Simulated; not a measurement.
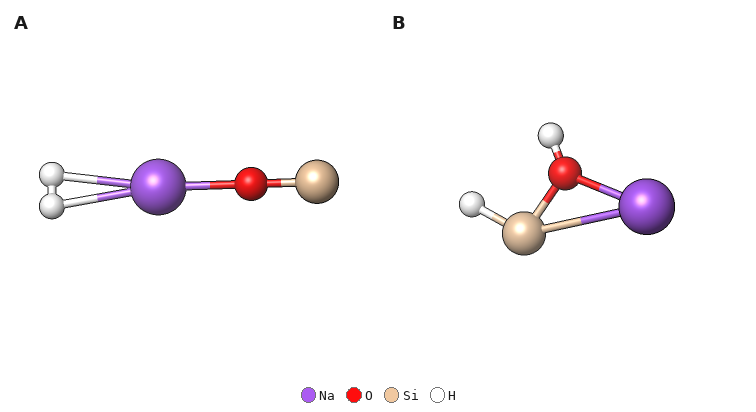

2 stationary structures of one formula. Charge +1, singlet. Geometries: PBE0-D4/def2-TZVP. Electronic energies: RHF-CCSD(T) (frozen core)/def2-TZVPP, without zero-point energy. No frequency run is at hand to confirm each as a minimum.

Rank them by energy, lowest first.

Answer. A is lowest; B lies 10.8 kcal/mol above it (Cs).

Cost: of two timed runs behind this (CCSD(T)/def2-TZVPP), the shorter took 8.5 s of wall time and the longer 17 s, on 2 threads of Arm Neoverse N1. Shared hosts; development build.
